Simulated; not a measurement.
# C2H7BOSi: molecular dynamics

The plan is to follow the molecule's vibrations and see whether its bonds hold. The start is relaxed first. Runs: 200 steps of 0.5 fs under a Langevin thermostat at 1500 K; 250 steps of 0.5 fs under a Langevin thermostat, set from 3000 K to 9000 K by a schedule. SMILES of the start: CC1([SiH3])BO1.

Method: UKS B3LYP-D4/STO-3G.

## Step 1: The structure to begin with

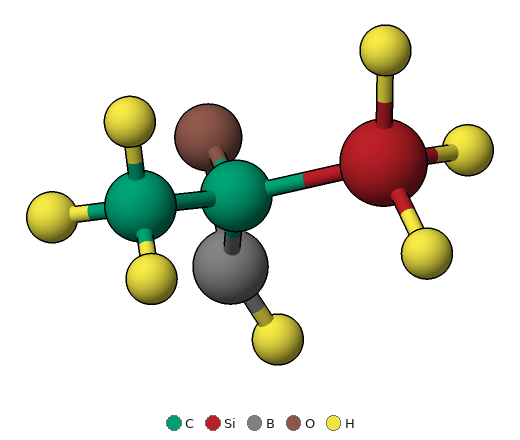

The starting structure, seen from a free direction (carbon teal, silicon red, boron grey, oxygen brown, hydrogen yellow).

Structure file:

```xyz
12

C    -1.3902   -0.1362   -0.6101
C    -0.0517    0.3158   -0.1517
Si    0.7843   -0.6768    1.1595
B     0.9271    1.1478   -1.1462
O     0.0789    1.6601    0.0147
H    -2.1211   -0.1444    0.2499
H    -1.3569   -1.0828   -1.1097
H    -1.8232    0.6590   -1.3497
H     1.0642   -2.0226    0.7163
H    -0.0338   -0.7392    2.3927
H     2.0891   -0.0458    1.5405
H     1.9103    1.0100   -1.6723
```

## Step 2: Preparing the start

Contents of input.yaml:

```yaml
crystal:
  periodic: [false, false, false]
  atoms:
    - { symbol: C, position_ang: [-1.3902, -0.1362, -0.6101] }
    - { symbol: C, position_ang: [-0.0517, 0.3158, -0.1517] }
    - { symbol: Si, position_ang: [0.7843, -0.6768, 1.1595] }
    - { symbol: B, position_ang: [0.9271, 1.1478, -1.1462] }
    - { symbol: O, position_ang: [0.0789, 1.6601, 0.0147] }
    - { symbol: H, position_ang: [-2.1211, -0.1444, 0.2499] }
    - { symbol: H, position_ang: [-1.3569, -1.0828, -1.1097] }
    - { symbol: H, position_ang: [-1.8232, 0.659, -1.3497] }
    - { symbol: H, position_ang: [1.0642, -2.0226, 0.7163] }
    - { symbol: H, position_ang: [-0.0338, -0.7392, 2.3927] }
    - { symbol: H, position_ang: [2.0891, -0.0458, 1.5405] }
    - { symbol: H, position_ang: [1.9103, 1.01, -1.6723] }
magnetization:
  spin_polarized: true
basis:
  gaussian: { orbitals: STO-3G }
hamiltonian:
  xc: b3lyp
  dispersion: d4
relax:
  f_tol: 0.02
  max_steps: 40
```

Started as:

```sh
$ dft run input.yaml --threads 1 --pin off --max-ram 2048MiB --backend cpu --events-out ev --progress --plain --runs-dir out
```

The log of the run, shortened:

```text
Warning: RAYON_NUM_THREADS=1 ignored (pool sized by the plan → 1); use --threads N
[...]
Functional definition: B3LYP
[...]
520 factors; integrals over basis functions are off by at most 1.6e-5 eV
[...]
mean field -12633.63283041 eV, -464.2774431338 hartree, gradient 4.7e-6 eV, S^2 0.000000; 0 other end points of the search recorded, 0 dependent functions left out
[...]
reference -12633.63302192 eV, -464.2774501714 hartree; 23, 23 occupied and 13, 13 virtual orbitals, 520 factors
relax step   1: F+E_penalty+E_count = -12634.04031912 eV  Δ(F+E_penalty+E_count) = +0.000e0 eV  max|allowed force component| = 6.837e0 eV/Å  Δτ_max = 0.0000 Å  (27 SCF iters, accepted)
[...]
relax step   3: F+E_penalty+E_count = -12636.09175768 eV  Δ(F+E_penalty+E_count) = -2.773e-1 eV  max|allowed force component| = 1.806e0 eV/Å  Δτ_max = 0.1978 Å  (27 SCF iters, accepted)
[...]
relax step   5: F+E_penalty+E_count = -12636.14009652 eV  Δ(F+E_penalty+E_count) = -3.496e-2 eV  max|allowed force component| = 4.645e-1 eV/Å  Δτ_max = 0.1181 Å  (28 SCF iters, accepted)
[...]
relax step   7: F+E_penalty+E_count = -12636.15236090 eV  Δ(F+E_penalty+E_count) = -1.261e-3 eV  max|allowed force component| = 4.823e-2 eV/Å  Δτ_max = 0.0182 Å  (28 SCF iters, accepted)
[...]
relax step   9: F+E_penalty+E_count = -12636.15305490 eV  Δ(F+E_penalty+E_count) = -5.388e-4 eV  max|allowed force component| = 3.424e-2 eV/Å  Δτ_max = 0.0495 Å  (28 SCF iters, accepted)
[...]
520 factors; integrals over basis functions are off by at most 1.8e-5 eV
mean field -12635.75432503 eV, -464.3554066231 hartree, gradient 1.7e-5 eV, S^2 0.000000; 1 other end points of the search recorded, 0 dependent functions left out
[...]
reference -12635.75451811 eV, -464.3554137186 hartree; 23, 23 occupied and 13, 13 virtual orbitals, 520 factors
Total energy: -12636.15342056 eV, -464.3700731132 hartree
Atom 0 at    -1.360855    -0.135676    -0.616235 Å, force    -0.007053     0.007128    -0.000670 eV/Å
Atom 1 at     0.079356     0.252528    -0.176784 Å, force    -0.001483    -0.005607    -0.016913 eV/Å
Atom 2 at     0.776980    -0.749487     1.261817 Å, force     0.004313    -0.003576     0.003901 eV/Å
Atom 3 at     0.936922     1.153090    -1.080200 Å, force    -0.001839    -0.014796     0.006019 eV/Å
Atom 4 at     0.282279     1.788998    -0.081555 Å, force     0.003288     0.014984     0.003952 eV/Å
Atom 5 at    -2.065153    -0.119153     0.232429 Å, force    -0.001168    -0.001045     0.002322 eV/Å
Atom 6 at    -1.355495    -1.156354    -1.033263 Å, force     0.003859     0.000100     0.001565 eV/Å
Atom 7 at    -1.742646     0.546998    -1.391769 Å, force     0.000055    -0.004826    -0.002045 eV/Å
Atom 8 at     0.923453    -2.122592     0.837671 Å, force    -0.000784     0.001378    -0.002208 eV/Å
Atom 9 at    -0.118535    -0.704186     2.395228 Å, force     0.002758     0.001220     0.001327 eV/Å
Atom 10 at     2.066890    -0.225388     1.644619 Å, force    -0.002240     0.000252     0.001846 eV/Å
Atom 11 at     1.653803     1.416122    -1.958060 Å, force     0.000293     0.004789     0.000905 eV/Å
Dipole moment:    -0.026197    -0.167224    -0.001523 e Å
```

It took 34 s on 1 thread of Arm Neoverse V2, shared host; peak memory 0.17 GiB.

Relaxation path:

| step | energy from step 1 (eV) | largest force component (eV/Å) |
| --- | --- | --- |
| 1 | 0.0000 | 6.8366 |
| 2 | -1.7742 | 2.2737 |
| 3 | -2.0514 | 1.8056 |
| 4 | -2.0648 | 0.4883 |
| 5 | -2.0998 | 0.4645 |
| 6 | -2.1108 | 0.1073 |
| 7 | -2.1120 | 0.0482 |
| 8 | -2.1122 | 0.0891 |
| 9 | -2.1127 | 0.0342 |
| 10 | -2.1129 | 0.0169 |

Step 1 is the start.

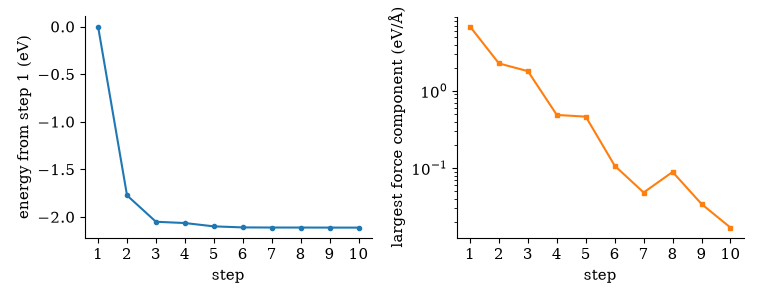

Energy and largest force along the relaxation.

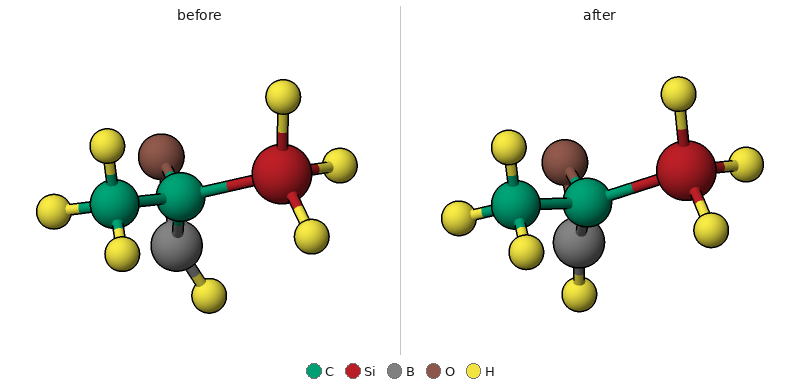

The structure before (left) and after (right), drawn at the same scale.

After: Bond lengths: C1–C2 1.555 Å, C2–Si3 1.887 Å, C2–B4 1.537 Å, C2–O5 1.553 Å, B4–O5 1.353 Å, C1–H6 1.103 Å, C1–H7 1.103 Å, C1–H8 1.101 Å, Si3–H9 1.445 Å, Si3–H10 1.445 Å, Si3–H11 1.444 Å, B4–H12 1.164 Å. Angles (14 of 22 angles, heavy atoms first): C1–C2–Si3 115.2°, C1–C2–B4 119.8°, C1–C2–O5 112.7°, Si3–C2–B4 123.6°, Si3–C2–O5 115.5°, B4–C2–O5 51.9°, C2–B4–O5 64.6°, C2–O5–B4 63.4°, C2–C1–H6 111.7°, C2–C1–H7 109.5°, C2–C1–H8 111.4°, C2–Si3–H9 108.6°, C2–Si3–H10 110.6°, C2–Si3–H11 109.9°.

## Step 3: Run 1

200 steps of 0.5 fs under a Langevin thermostat at 1500 K, from the relaxed start.

Contents of input.yaml:

```yaml
crystal:
  periodic: [false, false, false]
  atoms:
    - { symbol: C, position_ang: [-1.360855, -0.135676, -0.616235] }
    - { symbol: C, position_ang: [0.079356, 0.252528, -0.176784] }
    - { symbol: Si, position_ang: [0.77698, -0.749487, 1.261817] }
    - { symbol: B, position_ang: [0.936922, 1.15309, -1.0802] }
    - { symbol: O, position_ang: [0.282279, 1.788998, -0.081555] }
    - { symbol: H, position_ang: [-2.065153, -0.119153, 0.232429] }
    - { symbol: H, position_ang: [-1.355495, -1.156354, -1.033263] }
    - { symbol: H, position_ang: [-1.742646, 0.546998, -1.391769] }
    - { symbol: H, position_ang: [0.923453, -2.122592, 0.837671] }
    - { symbol: H, position_ang: [-0.118535, -0.704186, 2.395228] }
    - { symbol: H, position_ang: [2.06689, -0.225388, 1.644619] }
    - { symbol: H, position_ang: [1.653803, 1.416122, -1.95806] }
magnetization:
  spin_polarized: true
basis:
  gaussian: { orbitals: STO-3G }
hamiltonian:
  xc: b3lyp
  dispersion: d4
md:
  timestep: 0.5
  n_steps: 200
  ensemble: nvt_langevin
  temperature: 1500.0
  initial_velocities: maxwell_boltzmann
  seed: 611611
  friction: 0.005
```

Started as:

```sh
$ dft run input.yaml --threads 1 --pin off --max-ram 2048MiB --backend cpu --events-out ev --progress --plain --runs-dir out
```

The log of the run, shortened:

```text
Warning: RAYON_NUM_THREADS=1 ignored (pool sized by the plan → 1); use --threads N
[...]
[... 1 set-up line as earlier in the session ...]
[...]
521 factors; integrals over basis functions are off by at most 1.3e-5 eV
[...]
mean field -12635.75434076 eV, -464.3554072011 hartree, gradient 3.8e-5 eV, S^2 0.000000; 0 other end points of the search recorded, 0 dependent functions left out
[...]
reference -12635.75453654 eV, -464.3554143956 hartree; 23, 23 occupied and 13, 13 virtual orbitals, 521 factors
md step     0: t =     0.00 fs  T =  1375.0 K  F+E_penalty+E_count = -12636.15324318 eV  E_kin = 2.132790 eV  (24 SCF iters)
[...]
md step    24: t =    12.00 fs  T =   689.4 K  F+E_penalty+E_count = -12635.14419568 eV  E_kin = 1.069390 eV  (29 SCF iters, 3 dispersion substeps)
[...]
md step    48: t =    24.00 fs  T =   751.6 K  F+E_penalty+E_count = -12634.99336170 eV  E_kin = 1.165772 eV  (29 SCF iters, 3 dispersion substeps)
[...]
md step    72: t =    36.00 fs  T =   791.5 K  F+E_penalty+E_count = -12634.57361105 eV  E_kin = 1.227773 eV  (28 SCF iters, 3 dispersion substeps)
[...]
md step    96: t =    48.00 fs  T =   877.2 K  F+E_penalty+E_count = -12634.96123760 eV  E_kin = 1.360608 eV  (27 SCF iters, 3 dispersion substeps)
md step    97: t =    48.50 fs  T =  1037.7 K  F+E_penalty+E_count = -12635.16984054 eV  E_kin = 1.609647 eV  (27 SCF iters, 3 dispersion substeps)
md step    98: t =    49.00 fs  T =  1172.7 K  F+E_penalty+E_count = -12635.36187643 eV  E_kin = 1.819010 eV  (27 SCF iters, 3 dispersion substeps)
```

## Step 4: More of the same log: dynamics from the start

Output, continued, shortened:

```text
md step    99: t =    49.50 fs  T =  1267.3 K  F+E_penalty+E_count = -12635.48842959 eV  E_kin = 1.965731 eV  (27 SCF iters, 3 dispersion substeps)
[...]
md step   124: t =    62.00 fs  T =   836.9 K  F+E_penalty+E_count = -12634.88143937 eV  E_kin = 1.298194 eV  (29 SCF iters, 3 dispersion substeps)
[...]
md step   149: t =    74.50 fs  T =   604.4 K  F+E_penalty+E_count = -12634.73916452 eV  E_kin = 0.937515 eV  (30 SCF iters, 3 dispersion substeps)
[...]
md step   174: t =    87.00 fs  T =   864.5 K  F+E_penalty+E_count = -12634.91763867 eV  E_kin = 1.340954 eV  (30 SCF iters, 3 dispersion substeps)
[...]
md step   199: t =    99.50 fs  T =   865.0 K  F+E_penalty+E_count = -12634.93991327 eV  E_kin = 1.341776 eV  (31 SCF iters, 3 dispersion substeps)
[...]
Atom 2 at     0.251434    -1.008782     1.315139 Å, force     0.704574     0.801918    -1.464136 eV/Å
Atom 3 at     1.209302     0.558955    -1.166425 Å, force    -2.196322     2.273975     2.669387 eV/Å
Atom 4 at     0.982785     1.669811    -0.310971 Å, force     0.155100    -2.952081    -0.843274 eV/Å
Atom 5 at    -2.082874     0.678005     0.745651 Å, force     1.987495     0.293526    -2.627975 eV/Å
Atom 6 at    -1.689992    -0.572445    -0.459518 Å, force    -0.435415     0.384044    -0.344301 eV/Å
Atom 7 at    -1.976640     1.061438    -1.129630 Å, force     1.242327    -0.107966     1.003715 eV/Å
Atom 8 at    -0.237148    -2.156003     0.581464 Å, force    -0.173166    -0.042044     0.329910 eV/Å
Atom 9 at    -0.376710    -0.852455     2.586143 Å, force    -0.736531     0.348818     0.165295 eV/Å
Atom 10 at     1.594699    -1.288537     1.667995 Å, force     0.861802    -0.041644    -0.058479 eV/Å
Atom 11 at     1.849836     0.224763    -2.030075 Å, force     0.890161    -0.226817    -1.024756 eV/Å
Dipole moment:    -0.121417    -0.155171     0.033067 e Å
```

Wall time 10 min (1 thread of Arm Neoverse V2, shared host); peak memory 0.13 GiB.

## Step 5: Frames and traces

One step in 11; energies are changes from step 0:

| time (fs) | T (K) | potential energy change (meV/atom) |
| --- | --- | --- |
| 0.0 | 1375 | 0.0 |
| 5.5 | 882 | 61.1 |
| 11.0 | 641 | 91.1 |
| 16.5 | 622 | 93.0 |
| 22.0 | 619 | 108.5 |
| 27.5 | 661 | 116.6 |
| 33.0 | 1014 | 87.5 |
| 38.5 | 764 | 129.3 |
| 44.0 | 859 | 111.3 |
| 49.5 | 1267 | 55.4 |
| 55.0 | 929 | 82.8 |
| 60.5 | 905 | 89.6 |
| 66.0 | 978 | 90.5 |
| 71.5 | 800 | 99.9 |
| 77.0 | 672 | 124.6 |
| 82.5 | 1036 | 74.8 |
| 88.0 | 723 | 119.5 |
| 93.5 | 689 | 139.0 |
| 99.0 | 836 | 106.9 |
| 100.0 | 943 | 95.5 |

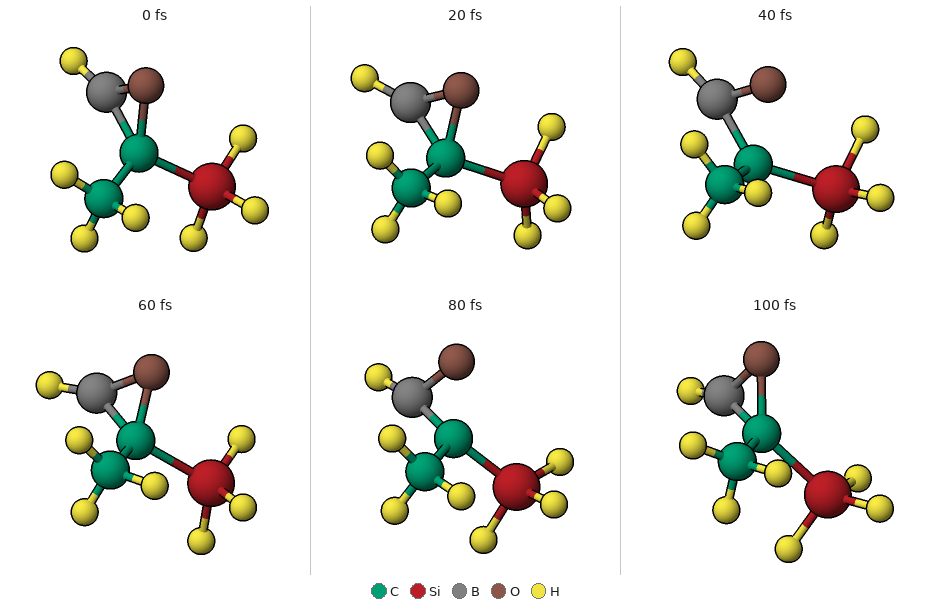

Six frames of the run, seen from a chosen angle. Sticks join atoms within a bonding distance in each frame.

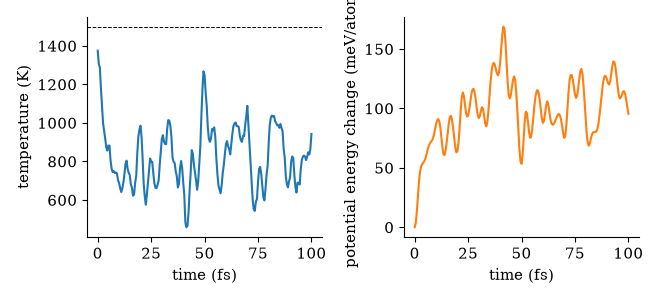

Time series of the run, each on its own scale. The dashed line is the set temperature.

## Step 6: Positions and forces

Extended XYZ, with forces in eV/Å:

```xyz
12
time_fs=12.5 T=734 dE=0.9079
C    -1.405    0.038   -0.603   -0.271   -1.242    3.531
C     0.072    0.127   -0.152   -0.680    1.070   -2.720
Si    0.775   -0.714    1.253   -0.364   -0.406    3.103
B     0.847    1.016   -1.172   -0.569    0.205    1.688
O     0.383    1.624   -0.029    0.926    0.498   -1.136
H    -2.220    0.106    0.164    0.963   -0.309    0.025
H    -1.564   -0.830   -1.172   -0.424   -1.956   -1.267
H    -1.542    0.859   -1.196   -0.849    2.878   -2.549
H     1.219   -2.081    1.212   -0.362   -0.273   -0.269
H    -0.215   -0.395    2.298    0.414   -0.889   -0.251
H     1.881    0.059    1.669    0.944    0.377   -0.009
H     1.323    1.293   -2.188    0.273    0.048   -0.147
12
time_fs=25.0 T=800 dE=1.1289
C    -1.478    0.193   -0.646   -2.534   -1.660    0.264
C     0.025    0.063   -0.290    0.013   -0.452    2.212
Si    0.780   -0.712    1.359   -3.036   -1.731   -1.502
B     0.827    0.925   -1.190    0.825    0.293    0.188
O     0.539    1.527   -0.006    0.254    0.819   -1.238
H    -2.013    0.285    0.323   -0.331    0.010   -0.323
H    -1.891   -0.776   -1.140    0.886    1.686    0.708
H    -1.832    1.088   -1.277    1.238   -1.255    0.686
H     1.073   -2.136    1.335    0.211    0.217   -0.363
H    -0.314   -0.676    2.338    0.683    0.572   -0.093
H     1.953    0.005    1.601    0.975    0.779    0.515
H     1.193    0.999   -2.253    0.817    0.720   -1.055
12
time_fs=37.5 T=665 dE=1.6411
C    -1.592    0.283   -0.522    1.082   -0.196   -3.486
C    -0.027   -0.034   -0.271    1.298    3.024    0.739
Si    0.721   -0.783    1.401   -1.070    0.604   -1.932
B     0.930    0.920   -1.251   -0.255   -1.762    0.633
O     0.749    1.503   -0.094   -1.599   -0.521    0.873
H    -2.231    0.546    0.352    0.443   -0.056   -0.225
H    -2.085   -0.632   -1.122    1.179    2.269    1.561
H    -1.476    1.199   -1.296   -1.317   -2.189    2.062
H     1.096   -2.135    1.097   -0.167   -0.454    0.501
H    -0.101   -0.485    2.548   -0.528   -0.630   -0.088
H     1.874   -0.039    1.719    1.047    0.349   -0.133
H     1.544    1.254   -2.179   -0.113   -0.437   -0.506
12
time_fs=50.0 T=1247 dE=0.6401
C    -1.554    0.343   -0.482    0.870    0.503    2.968
C     0.071    0.139   -0.205   -1.863    0.165   -0.776
Si    0.624   -0.833    1.361   -0.167    0.130   -0.792
B     1.002    0.826   -1.282    0.282   -0.415    0.125
O     0.839    1.466   -0.118   -0.417    1.188    0.345
H    -2.170    0.458    0.503    1.344   -0.051   -1.714
H    -1.935   -0.538   -0.960   -0.256   -1.235   -0.592
H    -1.809    1.185   -1.142    0.408    0.266    0.054
H     0.863   -2.252    1.255   -0.181   -0.069   -0.284
H    -0.310   -0.619    2.450    0.122    0.108   -0.123
H     1.893   -0.201    1.572    0.249    0.012    0.508
H     1.598    1.135   -2.257   -0.390   -0.603    0.281
12
time_fs=62.5 T=888 dE=1.2454
C    -1.441    0.305   -0.424    0.378    0.184    4.045
C     0.015    0.269   -0.210    4.048   -1.903    1.063
Si    0.527   -0.841    1.299   -0.516   -0.123   -1.151
B     1.042    0.730   -1.268   -0.664   -0.217    0.644
O     0.924    1.495   -0.079    0.251    0.422   -2.912
H    -1.931    0.330    0.539   -0.710   -0.225    0.720
H    -1.686   -0.574   -0.887   -1.270   -3.014   -1.923
H    -1.796    1.116   -0.903   -1.482    3.690   -2.930
H     0.511   -2.265    0.988    0.224    0.291    0.014
H    -0.575   -0.628    2.197    0.178    0.044    0.567
H     1.831   -0.418    1.805   -0.455   -0.168   -0.047
H     1.414    0.485   -2.420    0.018    1.019    1.909
12
time_fs=75.0 T=693 dE=1.3430
C    -1.497    0.286   -0.342    2.963   -0.382   -4.403
C     0.111    0.221   -0.101   -2.661    3.086   -1.377
Si    0.407   -0.842    1.236    0.999   -2.577    2.871
B     1.026    0.654   -1.158    3.496   -0.275   -3.815
O     1.058    1.578   -0.200   -2.023   -0.430    0.975
H    -2.095    0.177    0.504   -1.449    0.507    2.357
H    -1.765   -0.570   -1.021    0.550   -0.041    0.786
H    -1.740    1.102   -1.047   -0.245    0.653    1.023
H     0.298   -2.126    0.589   -0.333   -0.410    0.554
H    -0.544   -0.488    2.231   -0.778   -0.447    0.394
H     1.627   -0.811    1.984    0.654    0.206   -0.366
H     1.718    0.498   -2.149   -1.174    0.109    1.002
12
time_fs=87.5 T=821 dE=1.3389
C    -1.462    0.323   -0.333   -1.628    3.592    0.504
C     0.079    0.462   -0.086    0.627   -4.469   -0.236
Si    0.315   -0.922    1.289   -0.374    0.602   -1.554
B     1.200    0.611   -1.191   -1.566    0.095    0.417
O     1.021    1.599   -0.281    0.089    1.738    0.445
H    -1.931    0.465    0.730    0.283   -0.958   -2.146
H    -1.643   -0.720   -0.790   -0.161    1.828    0.663
H    -1.947    1.247   -0.925    1.187   -2.704    0.720
H     0.002   -2.190    0.680   -0.040    0.017   -0.329
H    -0.643   -0.880    2.369    0.382    0.490    0.350
H     1.692   -0.999    1.555    1.015    0.017    0.943
H     1.775    0.519   -2.201    0.186   -0.249    0.224
12
time_fs=100.0 T=943 dE=1.1460
C    -1.462    0.505   -0.279   -2.078   -1.196    1.441
C     0.105    0.369   -0.099   -0.223    0.465    0.754
Si    0.251   -1.009    1.315    0.705    0.802   -1.464
B     1.209    0.559   -1.166   -2.196    2.274    2.669
O     0.983    1.670   -0.311    0.155   -2.952   -0.843
H    -2.083    0.678    0.746    1.988    0.293   -2.628
H    -1.690   -0.572   -0.460   -0.435    0.384   -0.344
H    -1.977    1.061   -1.130    1.242   -0.108    1.004
H    -0.237   -2.156    0.582   -0.173   -0.042    0.330
H    -0.377   -0.853    2.586   -0.737    0.349    0.165
H     1.595   -1.288    1.668    0.862   -0.042   -0.059
H     1.850    0.225   -2.030    0.890   -0.227   -1.025
```

On run 1: Against a set 1500 K the second half averages 847 K with a spread of 145 K; 102 meV/atom has gone into potential energy, and a thermostat that acts over some 200 fs has not made it up in 100 fs. The bonds all hold.

## Step 7: Run 2

250 steps of 0.5 fs under a Langevin thermostat, set from 3000 K to 9000 K by a schedule, from the relaxed start.

Changes to input.yaml since step 3:

```diff
@@ -24,7 +24,10 @@
   timestep: 0.5
-  n_steps: 200
+  n_steps: 250
   ensemble: nvt_langevin
-  temperature: 1500.0
+  temperature: 3000.0
   initial_velocities: maxwell_boltzmann
-  seed: 611611
-  friction: 0.005
+  seed: 171583
+  friction: 0.05
+  temperature_schedule:
+    - { n_steps: 62, end_temperature: 3000.0 }
+    - { n_steps: 188, end_temperature: 9000.0 }
```

Started as:

```sh
$ dft run input.yaml --threads 1 --pin off --max-ram 2048MiB --backend cpu --events-out ev --progress --plain --runs-dir out
```

The log of the run, shortened:

```text
Warning: RAYON_NUM_THREADS=1 ignored (pool sized by the plan → 1); use --threads N
[...]
[... 1 set-up line as earlier in the session ...]
[...]
521 factors; integrals over basis functions are off by at most 1.3e-5 eV
[...]
mean field -12635.75434076 eV, -464.3554072011 hartree, gradient 3.8e-5 eV, S^2 0.000000; 0 other end points of the search recorded, 0 dependent functions left out
[...]
reference -12635.75453654 eV, -464.3554143956 hartree; 23, 23 occupied and 13, 13 virtual orbitals, 521 factors
md step     0: t =     0.00 fs  T =  2750.0 K (target 3000.0 K)  F+E_penalty+E_count = -12636.15324318 eV  E_kin = 4.265580 eV  (24 SCF iters)
[...]
md step    18: t =     9.00 fs  T =  2390.9 K (target 3000.0 K)  F+E_penalty+E_count = -12633.59223691 eV  E_kin = 3.708516 eV  (28 SCF iters, 5 dispersion substeps)
[...]
md step    36: t =    18.00 fs  T =  3041.3 K (target 3000.0 K)  F+E_penalty+E_count = -12632.88681873 eV  E_kin = 4.717457 eV  (29 SCF iters, 5 dispersion substeps)
[...]
md step    54: t =    27.00 fs  T =  2365.5 K (target 3000.0 K)  F+E_penalty+E_count = -12631.77689554 eV  E_kin = 3.669162 eV  (30 SCF iters, 5 dispersion substeps)
[...]
md step    72: t =    36.00 fs  T =  2536.8 K (target 3303.2 K)  F+E_penalty+E_count = -12632.56323808 eV  E_kin = 3.934834 eV  (30 SCF iters, 5 dispersion substeps)
md step    73: t =    36.50 fs  T =  2424.2 K (target 3335.1 K)  F+E_penalty+E_count = -12632.69718131 eV  E_kin = 3.760254 eV  (30 SCF iters, 5 dispersion substeps)
md step    74: t =    37.00 fs  T =  2619.5 K (target 3367.0 K)  F+E_penalty+E_count = -12632.75219038 eV  E_kin = 4.063114 eV  (30 SCF iters, 5 dispersion substeps)
```

(Continued in part 2 of 2.)
